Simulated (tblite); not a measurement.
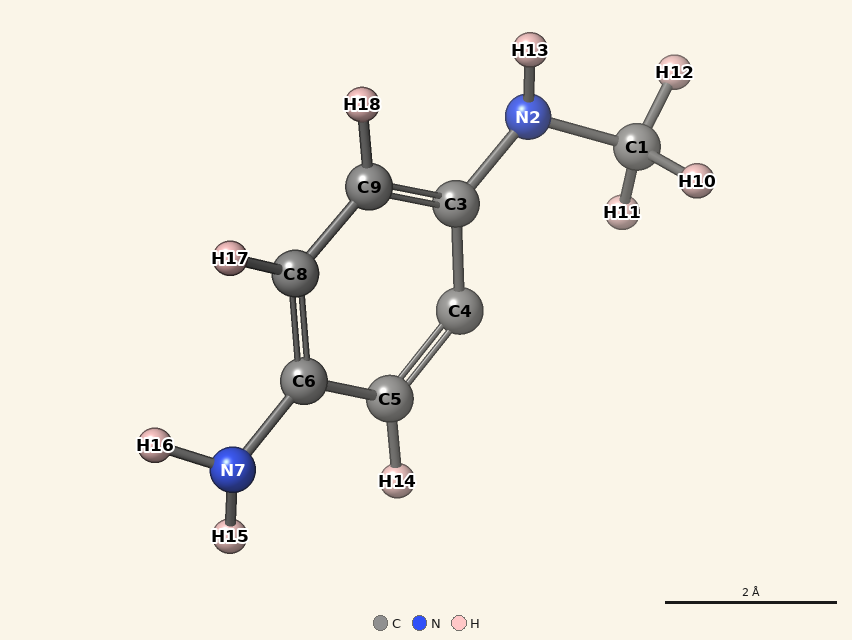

Orthographic view. Distant atoms are faded towards the background colour. State: neutral, doublet. The computed structure is the end point of a GFN2-xTB optimisation. A GFN2-xTB frequency run at this geometry shows a minimum.

Write the connection table.

C1: N2, H10, H11, H12
N2: C1, C3, H13
C3: N2, C4, C9
C4: C3, C5
C5: C4, C6, H14
C6: C5, N7, C8
N7: C6, H15, H16
C8: C6, C9, H17
C9: C3, C8, H18
(terminal hydrogens appear only as neighbours)

Cost: the GFN2-xTB harmonic vibrations run behind this (18 atoms in its input) needed 0.61 s (wall time) on one thread of Intel Xeon Platinum 8488C, with a peak memory of 0.18 GiB. The host was shared, so the time is rough.
